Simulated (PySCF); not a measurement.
**SiH3OF: single-point calculation**

- system: SiH3OF
- method: SVWN5/def2-TZVPP, RKS (PySCF 2.14.0)

The geometry was optimised with PBE0-D4/def2-TZVP.

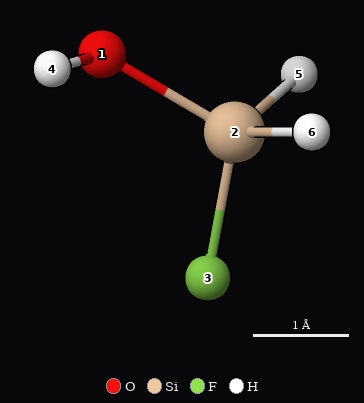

Figure 1. The structure as given in the input (ball-and-stick view, seen at a tilt; atoms are numbered from 1 in the order of the input).

### The input (calc.py)
```python
from pyscf import gto, dft

molecule = gto.Mole()
molecule.atom = '''
O   -0.866145  -0.197864  -0.927596
Si   0.362079   0.013824   0.122409
F    0.166656  -0.895130   1.419903
H   -1.727911   0.162016  -0.714174
H    1.583808  -0.431538  -0.572070
H    0.429271   1.411307   0.610067
'''
molecule.verbose = 3
molecule.spin = 0
molecule.basis = 'def2-tzvpp'
molecule.max_memory = 1860
molecule.build()

mf = dft.RKS(molecule)
mf.xc = 'svwn'
mf.conv_tol = 1e-10
mf.grids.level = 5
mf.kernel()
if not mf.converged:
    mf = mf.newton().run(mf.mo_coeff, mf.mo_occ)

etot = mf.e_tot
print(f'total energy: {etot:.8f} hartree')
```

Hardware: 1 thread of Arm Neoverse V2, 24 GiB of memory available, shared host.

Launch command:
```bash
OMP_NUM_THREADS=1 python calc.py
```

### Log
```
converged SCF energy = -464.220033969502
total energy: -464.22003397 hartree
```

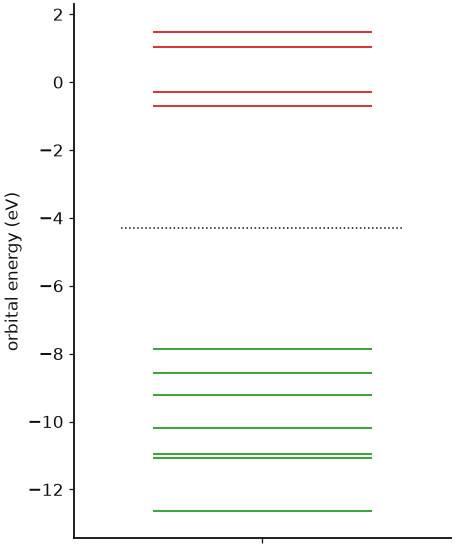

Figure 2. Orbital energies near the frontier; the dotted line parts filled from empty levels, and levels within 0.02 eV of each other stand side by side. Highest filled −7.87 eV, lowest empty −0.70 eV, 7.17 eV apart.

### Results in brief

- outcome: converged
- total energy: −464.220034 hartree
- basis functions: 146
- HOMO: −7.87 eV
- LUMO: −0.70 eV
- dipole moment: 1.60 D
- wall time: 17 s
- peak memory: 0.71 GiB
